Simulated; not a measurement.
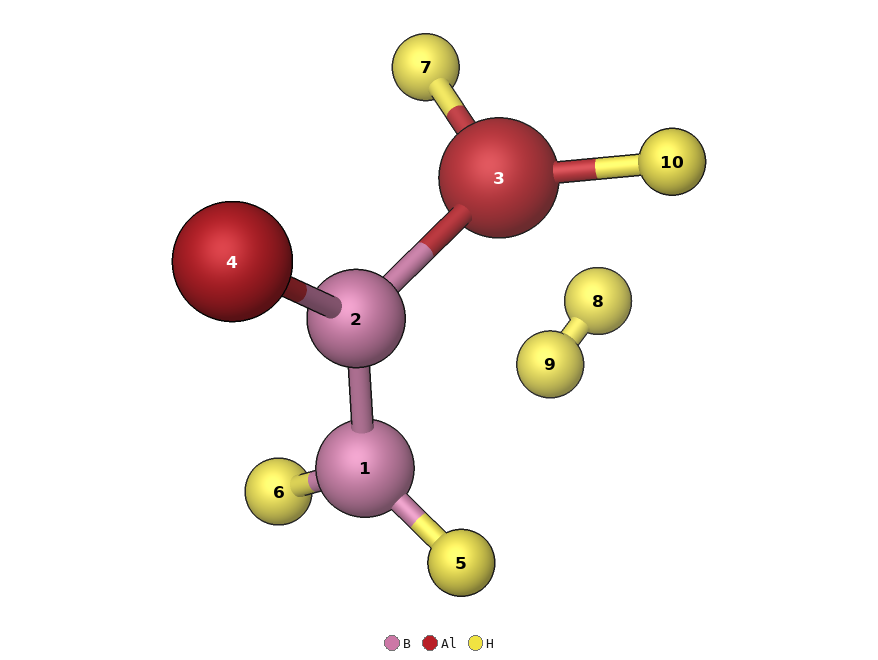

The computed structure is the end point of a PBE0-D4/def2-TZVP optimisation. No frequency run is at hand to confirm it as a minimum.

### What is the geometry at B2?

B2 has 3 neighbours (B1 at 1.56, Al3 at 2.09, Al4 at 2.19 Å); the arrangement is trigonal planar.

### What is the geometry at B1?

B1 has 3 neighbours (B2 at 1.56, H5 at 1.20, H6 at 1.21 Å); the arrangement is trigonal planar.

### How are the neighbours of atom 3 arranged?

Al3 has 3 neighbours (B2 at 2.09, H7 at 1.59, H10 at 1.59 Å); the arrangement is trigonal planar.

The PBE0-D4/def2-TZVP run behind this (10 atoms in its input) took 45 s of wall time on 2 threads of Arm Neoverse V1. The host was shared with other jobs. The program was a development build.
